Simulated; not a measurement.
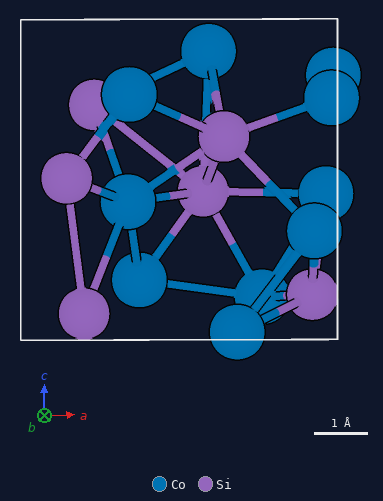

Starting frame of a dynamics run of an amorphous cell of composition Co$_{5}$Si$_{3}$ (16 atoms in the cell). A ball-and-stick model of the simulation cell, seen along the b axis. Bonds to atoms that aren't drawn are left out.

The calculation used DFT PBE, scalar-relativistic, plane waves, PAW.

Input file:
```yaml
crystal:
  lattice:
    - [6.033846, 0.013244, 0.008948]
    - [0.013244, 5.866666, 0.129466]
    - [0.008948, 0.129466, 6.114267]
  atoms:
    - { symbol: Co, position: [0.5887157706, 0.6747728263, 0.8958968316] }
    - { symbol: Co, position: [0.7575953795, 0.8587940239, 0.1297715541] }
    - { symbol: Co, position: [0.3384297594, 0.0808622926, 0.7618735292] }
    - { symbol: Co, position: [0.9771977222, 0.3778714049, 0.7494001775] }
    - { symbol: Co, position: [0.3700256693, 0.7463353717, 0.1832441996] }
    - { symbol: Co, position: [0.6791225755, 0.2408211584, 0.019598643] }
    - { symbol: Co, position: [0.9230609638, 0.2729730523, 0.3346967944] }
    - { symbol: Co, position: [0.9596295098, 0.7010261378, 0.4508479354] }
    - { symbol: Co, position: [0.9826764025, 0.933804643, 0.8209585681] }
    - { symbol: Co, position: [0.3340683049, 0.4142929677, 0.4272470148] }
    - { symbol: Si, position: [0.6371465249, 0.3518678766, 0.6298439611] }
    - { symbol: Si, position: [0.195447535, 0.1719666963, 0.078383075] }
    - { symbol: Si, position: [0.2278030776, 0.6857208419, 0.7296375963] }
    - { symbol: Si, position: [0.9164473208, 0.5560475697, 0.1359581704] }
    - { symbol: Si, position: [0.1404206904, 0.0403058249, 0.5007668722] }
    - { symbol: Si, position: [0.5712255634, 0.7542411771, 0.4591277927] }
  symmetry: { detect: false }
basis:
  ecutwfc: 420
kpoints:
  mp_grid: { grid: [1, 1, 1], shift: [0.25, 0.25, 0.25] }
hamiltonian:
  xc: pbe
scf:
  occupations: { method: fermi_dirac, width: 0.2172 }
  lower_state_search: "off"
  convergence: { dr2_threshold: 1.0e-06 }
output:
  forces: true
  stress: true
md:
  timestep: 3.0
  n_steps: 250
  ensemble: nvt_langevin
  friction: 0.03
  temperature: 2520.0
  initial_velocities: maxwell_boltzmann
  seed: 88938
```

Run as
```bash
dft run input.yaml --threads 2 --pin off --max-ram 5120MiB --backend cpu --events-out ev --progress --plain --runs-dir out
```

Predict how the run goes.

The mean temperature in the second half is 2622 K (standard deviation 428 K). The potential energy still changes at the end, so equilibrium isn't shown. The potential energy in the second half lies on average 59.1 meV per atom above the first frame. The mean pressure there is −1.5 GPa. In the second half of the run the atoms are, in the root-mean-square, this far from where they began (common drift taken out): Si 1.15 Å, Co 0.74 Å. Against the typical shortest distance between atoms in the first frame, about 2.1 Å these are large excursions, but over 750 fs one can't yet tell strong vibration from the start of diffusion. Bond changes: 5 Si–Si contacts open and close in turn; 5 Si–Si bonds break between 87 fs and 747 fs; 7 Si–Si bonds form between 255 fs and 678 fs.

Along the run (each row but the first and the last is the mean over the interval that it begins):

```json
{"time (fs)": "0.0", "potential energy (meV/atom)": "0.0", "T (K)": "2362", "p (GPa)": "-1.4"}
{"time (fs)": "123.0", "potential energy (meV/atom)": "-9.1", "T (K)": "2519", "p (GPa)": "0.1"}
{"time (fs)": "246.0", "potential energy (meV/atom)": "40.8", "T (K)": "2514", "p (GPa)": "0.6"}
{"time (fs)": "369.0", "potential energy (meV/atom)": "70.6", "T (K)": "2715", "p (GPa)": "0.4"}
{"time (fs)": "492.0", "potential energy (meV/atom)": "97.2", "T (K)": "2827", "p (GPa)": "0.8"}
{"time (fs)": "615.0", "potential energy (meV/atom)": "14.1", "T (K)": "2387", "p (GPa)": "-5.6"}
{"time (fs)": "738.0", "potential energy (meV/atom)": "32.7", "T (K)": "1980", "p (GPa)": "-2.9"}
```

The paths of the atoms:

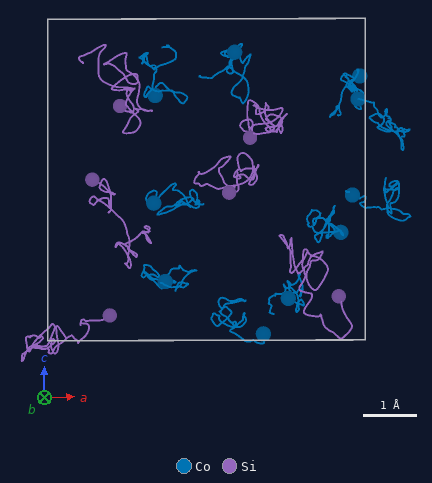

Limits of the set-up: the periodic images lie only 5.9 Å apart, so the values are limited by the cell's size.

The PBE dynamics run behind this (16 atoms in its input) needed 3.8 min of wall time on 2 threads of AMD EPYC 9R45 (Zen 5). The host was shared with other jobs. The program was a development build.
